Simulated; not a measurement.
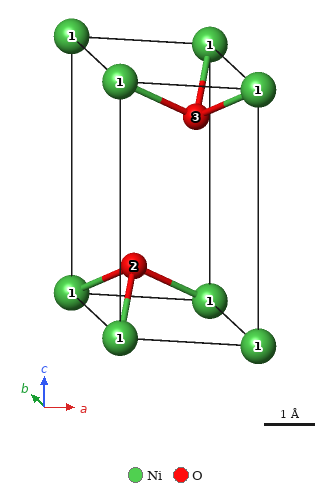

Fig. 1: The input geometry (ball-and-stick view of the cell of the calculation, seen at an oblique angle; atoms are numbered from 1 in the order of the input). An atom can appear more than once, as a periodic image. Near neighbours in the periodic cell (some may lie outside the picture): Ni has 6 O at 1.89 Å; O has 3 Ni at 1.89 Å.

## NiO2: single-point calculation (part 1 of 2)

The run: single-point calculation of NiO2 (P-3m1, 3 atoms in the cell). Method and program: DFT PBE+U, scalar-relativistic, plane waves, PAW, Ueff = 6.2 eV on Ni d, spin-polarised.

The structure was built on a prototype by a generator; it need not be a known phase. It belongs to a series of runs on one base structure; here: from atoms, wider search. Figures and captions count atoms from 1; the log counts them from 0 in places.

## Input file
```yaml
crystal:
  lattice:
    - [2.8153704324, 0.0, 0.0]
    - [-1.4076852162, 2.4381823155, 0.0]
    - [0.0, 0.0, 5.4792847541]
  atoms:
    - { symbol: Ni, position: [0.0, 0.0, 0.0], spin: 0.05 }
    - { symbol: O, position: [0.3333333333, 0.6666666667, 0.1743562364] }
    - { symbol: O, position: [0.6666666667, 0.3333333333, 0.8256437636] }
basis:
  ecutwfc: 420
  ecutrho_ratio: 4
kpoints:
  mp_grid: { grid: [8, 8, 4] }
hamiltonian:
  xc: pbe
  hubbard: { sites: [{ species: Ni, l: d, u_eff: 6.2 }] }
scf:
  occupations: { method: gaussian, width: 0.05 }
  lower_state_search: standard
output:
  forces: true
  stress: true
  eigenvalues: true
  populations: true
  hubbard: { sites: [{ species: Ni, l: d }] }
magnetization:
  spin_polarized: true
```

Launch command:
```bash
dft run input.yaml --threads 2 --pin off --max-ram 2662MiB --backend cpu --events-out ev --progress --plain --runs-dir out
```

## The program's output
```
Ni: projections on atomic orbitals take those of the free atom [Ne] 3s2 3p6 3d8 4s2, of charge +0.00 (hamiltonian.pseudopotentials.projection_atoms); the dataset's partial waves leave at most 1.6e-6 of an orbital's norm unspanned inside its sphere
O: projections on atomic orbitals take those of the free atom [He] 2s2 2p4, of charge +0.00 (hamiltonian.pseudopotentials.projection_atoms); the dataset's partial waves leave at most 1.9e-8 of an orbital's norm unspanned inside its sphere
Engine: dft, aarch64-unknown-linux-gnu
Pseudopotentials: kind: paw
Pseudopotential: Ni, paw, valence charge 18, recommended cutoff 420 eV (normal), Ni.paw
Pseudopotential: O, paw, valence charge 6, recommended cutoff 420 eV (normal), O.paw
Functional definition: PBE
  parameter kappa = 0.804
  parameter beta = 0.06672455060314922
  exchange = pbe_x(kappa = kappa, mu = beta*pi^2/3)
  correlation = pbe_c(beta = beta)
Crystal: 3 atoms, lattice volume = 37.612 Å³
Basis set: ecut = 420 eV, 727 PW (Γ), exchange–correlation on 40×40×80 points (8 copies of the dense FFT grid, shifted against one another)
Bands: 20, of which v1, the nominal top of the filled ones, is band 15 counted from 1 (14 counted from 0)
Symmetry: 12 space group operations
Space group: P-3m1 (ITA 164), of the structure as read, at distance tolerance 3.4e-5 Å
Magnetic group: BNS 164.85 (UNI 1315), of the structure as read, at distance tolerance 3.4e-5 Å
k-points: 35 of 256
Non-local potential: Ni, projectors of the file, l = 0: 3, l = 1: 2, l = 2: 3, l = 3: 1
Non-local potential: O, projectors of the file, l = 0: 2, l = 1: 2, l = 2: 1
PAW form: soft (Blöchl's): semilocal exchange-correlation on the pseudo side does not see the compensation charge
PAW one-centre angular grid: Ni, 590 points (default); XC on 64 Gauss nodes
PAW one-centre angular grid: O, 110 points (default); XC on 64 Gauss nodes
Initial density: superposition of atomic densities (chi_scale 0.1, normalization cell, long waves kept (reshape's long-wave potential 0.36 eV rms))
Starting moments: Σ|m| = 0.05 μB on 1 of 3 sites
Initial wavefunctions: pseudopotential atomic-orbital guess
Functional: x = pbe(κ = 0.804, μ = 0.2195149727645171), c = pbe(β = 0.06672455060314922)
SCF iter   1: F=—  HF=-6974.161549 eV  |F-HF|=—  |Δ(HF+E_count)|=         —  Δρ=1.93e-1 (↑1.87e-1 ↓1.93e-1)  dr2=4.63e1  dr2_m=3.55e-3  M=0.002 μB ∫|m|=0.011 μB  β_m=0.30  ethr=3.10e-3  ⟨swp⟩=6.0  Hψ=6412  notcnv=0
preconditioner: auto → none  [insulator: Δε(μ)=0.061 eV  Ē_g=15.634 eV  σ=0.050 eV  W_gap=0.61  n_scr=10 (ndim 8)  ℏωp=28.4 eV  f_vac=0.272  D(μ)=1.58/eV (n_scr^D=10)  ε∞_Penn≈4.3]
SCF iter   2: F=—  HF=-6976.756945 eV  |F-HF|=—  |Δ(HF+E_count)|=    2.60e0  Δρ=2.41e-1 (↑2.41e-1 ↓2.38e-1)  dr2=5.97e1  dr2_m=1.87e-3  M=0.000 μB ∫|m|=0.013 μB  β_m=0.30  ethr=3.10e-3  ⟨swp⟩=4.0  Hψ=4084  notcnv=0  defer=54
SCF iter   3: F=—  HF=-6968.402498 eV  |F-HF|=—  |Δ(HF+E_count)|=    8.35e0  Δρ=4.78e-2 (↑4.78e-2 ↓4.66e-2)  dr2=1.21e0  dr2_m=5.44e-4  M=0.000 μB ∫|m|=0.023 μB  β_m=0.30  ethr=3.10e-3  ⟨swp⟩=4.1  Hψ=3952  notcnv=0  defer=70
SCF iter   4: F=—  HF=-6968.639746 eV  |F-HF|=—  |Δ(HF+E_count)|=   2.37e-1  Δρ=4.37e-2 (↑4.24e-2 ↓4.37e-2)  dr2=2.23e0  dr2_m=2.63e-4  M=0.000 μB ∫|m|=0.022 μB  β_m=0.30  ethr=3.10e-3  ⟨swp⟩=2.9  Hψ=2988  notcnv=0  defer=70
SCF iter   5: F=—  HF=-6968.512164 eV  |F-HF|=—  |Δ(HF+E_count)|=   1.28e-1  Δρ=2.60e-2 (↑2.60e-2 ↓2.51e-2)  dr2=7.46e-1  dr2_m=1.44e-4  M=0.000 μB ∫|m|=0.022 μB  β_m=0.30  ethr=3.10e-3  ⟨swp⟩=2.6  Hψ=2600  notcnv=0  defer=70
SCF iter   6: F=—  HF=-6968.497491 eV  |F-HF|=—  |Δ(HF+E_count)|=   1.47e-2  Δρ=5.13e-3 (↑5.13e-3 ↓4.64e-3)  dr2=2.11e-2  dr2_m=6.83e-5  M=0.000 μB ∫|m|=0.022 μB  β_m=0.30  ethr=2.49e-3  ⟨swp⟩=2.0  Hψ=2021  notcnv=0  defer=70
SCF iter   7: F=—  HF=-6968.516412 eV  |F-HF|=—  |Δ(HF+E_count)|=   1.89e-2  Δρ=1.90e-3 (↑1.90e-3 ↓1.46e-3)  dr2=3.09e-3  dr2_m=3.51e-5  M=0.000 μB ∫|m|=0.022 μB  β_m=0.30  ethr=7.03e-5  ⟨swp⟩=2.2  Hψ=1916  notcnv=0  defer=70
SCF iter   8: F=—  HF=-6968.525984 eV  |F-HF|=—  |Δ(HF+E_count)|=   9.57e-3  Δρ=2.69e-3 (↑2.69e-3 ↓2.37e-3)  dr2=7.39e-3  dr2_m=1.86e-5  M=0.000 μB ∫|m|=0.022 μB  β_m=0.30  ethr=1.03e-5  ⟨swp⟩=1.1  Hψ=1350  notcnv=0  defer=70
Mixer restart at iter 8: flushing history
spin-set hold released at iteration 8 (site moments contracting): the magnetisation degrees of freedom join the quasi-Newton model from the next iteration; the mixer history was flushed
SCF iter   9: F=—  HF=-6968.531393 eV  |F-HF|=—  |Δ(HF+E_count)|=   5.41e-3  Δρ=3.25e-3 (↑3.04e-3 ↓3.25e-3)  dr2=1.12e-2  dr2_m=9.05e-6  M=0.000 μB ∫|m|=0.022 μB  β_m=0.27  ethr=1.03e-5  ⟨swp⟩=2.1  Hψ=2495  notcnv=0  defer=70
SCF iter  10: F=—  HF=-6968.531873 eV  |F-HF|=—  |Δ(HF+E_count)|=   4.81e-4  Δρ=2.64e-3 (↑2.64e-3 ↓2.45e-3)  dr2=7.55e-3  dr2_m=7.04e-6  M=0.000 μB ∫|m|=0.022 μB  β_m=0.13  ethr=1.03e-5  ⟨swp⟩=2.1  Hψ=2445  notcnv=0  defer=70
SCF iter  11: F=—  HF=-6968.533114 eV  |F-HF|=—  |Δ(HF+E_count)|=   1.24e-3  Δρ=8.25e-4 (↑8.25e-4 ↓7.01e-4)  dr2=6.68e-4  dr2_m=3.24e-6  M=0.000 μB ∫|m|=0.022 μB  β_m=0.41  ethr=1.03e-5  ⟨swp⟩=2.6  Hψ=2019  notcnv=0  defer=70
SCF iter  12: F=—  HF=-6968.534654 eV  |F-HF|=—  |Δ(HF+E_count)|=   1.54e-3  Δρ=2.37e-4 (↑2.37e-4 ↓2.26e-4)  dr2=5.82e-5  dr2_m=6.69e-8  M=0.000 μB ∫|m|=0.022 μB  β_m=0.69  ethr=2.23e-6  ⟨swp⟩=2.1  Hψ=1901  notcnv=0  defer=70
SCF iter  13: F=—  HF=-6968.534681 eV  |F-HF|=—  |Δ(HF+E_count)|=   2.61e-5  Δρ=5.00e-5 (↑4.34e-5 ↓5.00e-5)  dr2=2.55e-6  dr2_m=7.15e-9  M=0.000 μB ∫|m|=0.022 μB  β_m=0.82  ethr=1.94e-7  ⟨swp⟩=2.2  Hψ=1948  notcnv=0  defer=70
iter 14 did not close the SCF: its close was put off for a magnetic moment that had not settled (scf_convergence_deferred on its scf_iter line)
SCF iter  14: F=-6968.534681 eV  HF=-6968.534681 eV  |F-HF|=2.96e-9  |Δ(HF+E_count)|=   2.45e-8  Δρ=7.36e-6 (↑2.41e-6 ↓7.36e-6)  dr2=1.13e-8  dr2_m=6.69e-9  M=0.000 μB ∫|m|=0.023 μB  β_m=0.86  ethr=3.33e-10  ⟨swp⟩=10.1  Hψ=7995  notcnv=0
iter 15 did not close the SCF: its close was put off for a magnetic moment that had not settled (scf_convergence_deferred on its scf_iter line)
SCF iter  15: F=-6968.534681 eV  HF=-6968.534681 eV  |F-HF|=1.99e-9  |Δ(HF+E_count)|=   6.45e-9  Δρ=4.63e-6 (↑4.63e-6 ↓4.29e-6)  dr2=1.91e-9  dr2_m=6.59e-9  M=0.000 μB ∫|m|=0.023 μB  β_m=0.93  ethr=3.76e-11  ⟨swp⟩=2.0  Hψ=4709  notcnv=0
iter 16 did not close the SCF: its close was put off for a magnetic moment that had not settled (scf_convergence_deferred on its scf_iter line)
SCF iter  16: F=-6968.534681 eV  HF=-6968.534681 eV  |F-HF|=3.03e-9  |Δ(HF+E_count)|=   8.90e-9  Δρ=4.46e-6 (↑4.46e-6 ↓4.37e-6)  dr2=2.07e-10  dr2_m=6.69e-9  M=0.000 μB ∫|m|=0.023 μB  β_m=0.97  ethr=6.36e-12  ⟨swp⟩=1.3  Hψ=4527  notcnv=0
iter 17 did not close the SCF: its close was put off for a magnetic moment that had not settled (scf_convergence_deferred on its scf_iter line)
SCF iter  17: F=-6968.534681 eV  HF=-6968.534681 eV  |F-HF|=2.97e-9  |Δ(HF+E_count)|=   8.40e-9  Δρ=4.75e-6 (↑4.11e-6 ↓4.75e-6)  dr2=1.40e-10  dr2_m=6.76e-9  M=0.000 μB ∫|m|=0.023 μB  β_m=0.98  ethr=1.00e-12  ⟨swp⟩=1.3  Hψ=4165  notcnv=0
iter 18 did not close the SCF: its close was put off for a magnetic moment that had not settled (scf_convergence_deferred on its scf_iter line)
SCF iter  18: F=-6968.534681 eV  HF=-6968.534681 eV  |F-HF|=2.91e-9  |Δ(HF+E_count)|=   5.32e-9  Δρ=4.83e-6 (↑4.06e-6 ↓4.83e-6)  dr2=2.19e-10  dr2_m=6.81e-9  M=0.000 μB ∫|m|=0.023 μB  β_m=0.99  ethr=1.00e-12  ⟨swp⟩=1.0  Hψ=3928  notcnv=0
iter 19 did not close the SCF: its close was put off for a magnetic moment that had not settled (scf_convergence_deferred on its scf_iter line)
SCF iter  19: F=-6968.534681 eV  HF=-6968.534681 eV  |F-HF|=2.60e-9  |Δ(HF+E_count)|=   1.09e-8  Δρ=5.18e-6 (↑3.79e-6 ↓5.18e-6)  dr2=5.10e-10  dr2_m=6.91e-9  M=0.000 μB ∫|m|=0.023 μB  β_m=1.00  ethr=1.00e-12  ⟨swp⟩=1.0  Hψ=4281  notcnv=0
iter 20 did not close the SCF: its close was put off for a magnetic moment that had not settled (scf_convergence_deferred on its scf_iter line)
SCF iter  20: F=-6968.534681 eV  HF=-6968.534681 eV  |F-HF|=2.57e-9  |Δ(HF+E_count)|=   7.34e-8  Δρ=4.78e-6 (↑3.74e-6 ↓4.78e-6)  dr2=3.26e-10  dr2_m=6.23e-9  M=0.000 μB ∫|m|=0.022 μB  β_m=0.09  ethr=1.00e-12  ⟨swp⟩=1.0  Hψ=5549  notcnv=0
iter 21 did not close the SCF: its close was put off for a magnetic moment that had not settled (scf_convergence_deferred on its scf_iter line)
SCF iter  21: F=-6968.534680 eV  HF=-6968.534680 eV  |F-HF|=2.70e-9  |Δ(HF+E_count)|=   6.56e-8  Δρ=4.17e-6 (↑4.17e-6 ↓3.93e-6)  dr2=2.03e-11  dr2_m=5.64e-9  M=0.000 μB ∫|m|=0.021 μB  β_m=0.11  ethr=1.00e-12  ⟨swp⟩=1.0  Hψ=5469  notcnv=0
iter 22 did not close the SCF: its close was put off for a magnetic moment that had not settled (scf_convergence_deferred on its scf_iter line)
SCF iter  22: F=-6968.534680 eV  HF=-6968.534680 eV  |F-HF|=2.31e-9  |Δ(HF+E_count)|=   9.76e-8  Δρ=3.86e-6 (↑3.86e-6 ↓3.62e-6)  dr2=2.36e-11  dr2_m=4.81e-9  M=0.000 μB ∫|m|=0.019 μB  β_m=1.00  ethr=1.00e-12  ⟨swp⟩=1.9  Hψ=6129  notcnv=0
SCF iter  23: F=-6968.534680 eV  HF=-6968.534680 eV  |F-HF|=2.06e-9  |Δ(HF+E_count)|=   1.34e-8  Δρ=4.05e-6 (↑4.05e-6 ↓3.37e-6)  dr2=1.47e-10  dr2_m=4.74e-9  M=0.000 μB ∫|m|=0.019 μB  ethr=1.00e-12  ⟨swp⟩=1.0  Hψ=4443  notcnv=0
SCF 1 converged in 23 iterations: F = -6968.534680 eV  dr2 = 1.47e-10
  greatest PAW one-centre occupation: 1.000 electrons in one spin orbital (limit 2), on the Ni atom at site 0 (counted from 0), in its partial waves of l = 0
Following the negative reading down, search 1: the free energy F (with its fill's electron-count term) along its direction. At the converged state itself: F - F(close) = -2.728e-12 eV
  point 1 (+, 4.0e-4 eV away): F - F(close) = +5.378e-7 eV
  point 2 (+, 1.6e-3 eV away): F - F(close) = +2.609e-7 eV
  point 3 (+, 6.4e-3 eV away): F - F(close) = -2.622e-6 eV
  point 4 (+, 2.6e-2 eV away): F - F(close) = -1.736e-5 eV
  point 5 (+, 1.0e-1 eV away): F - F(close) = -6.474e-5 eV
  point 6 (+, 4.1e-1 eV away): F - F(close) = +4.649e-5 eV
  point 7 (+, 1.6e0 eV away): F - F(close) = +5.246e-3 eV
  point 8 (-, 6.4e-3 eV away): F - F(close) = -9.904e-6 eV
  point 9 (-, 2.6e-2 eV away): F - F(close) = -2.997e-5 eV
  point 10 (-, 1.0e-1 eV away): F - F(close) = -7.719e-5 eV
  point 11 (-, 4.1e-1 eV away): F - F(close) = +1.246e-4 eV
Following the negative reading down, search 2: the free energy F (with its fill's electron-count term) along its direction. At the converged state itself: F - F(close) = -2.728e-12 eV
  point 1 (+, 4.0e-4 eV away): F - F(close) = +5.375e-7 eV
  point 2 (+, 1.6e-3 eV away): F - F(close) = +2.606e-7 eV
  point 3 (+, 6.4e-3 eV away): F - F(close) = -2.624e-6 eV
  point 4 (+, 2.6e-2 eV away): F - F(close) = -1.739e-5 eV
  point 5 (+, 1.0e-1 eV away): F - F(close) = -6.501e-5 eV
  point 6 (+, 4.1e-1 eV away): F - F(close) = +4.376e-5 eV
  point 7 (+, 1.6e0 eV away): F - F(close) = +5.219e-3 eV
  point 8 (-, 6.4e-3 eV away): F - F(close) = -9.896e-6 eV
  point 9 (-, 2.6e-2 eV away): F - F(close) = -2.991e-5 eV
  point 10 (-, 1.0e-1 eV away): F - F(close) = -7.684e-5 eV
  point 11 (-, 4.1e-1 eV away): F - F(close) = +1.267e-4 eV
  point 12 (-, 1.6e0 eV away): F - F(close) = +6.117e-3 eV
  point 13 (-, 6.6e0 eV away): F - F(close) = +8.438e-2 eV
  point 14 (-, 2.6e1 eV away): F - F(close) = +6.308e-1 eV
The result is that of the SCF whose close was followed: search 1, along the negative reading of a close, found none of its 11 points lower; no lower state was reached; 0 iterations were spent on what was left
Starting moments: Σ|m| = 2 μB on 1 of 3 sites
```

The PBE+U single point behind this (3 atoms in its input) took 16 s on 2 threads of Arm Neoverse V2, with a peak memory of 0.36 GiB. The host was shared, and the program was a development build.
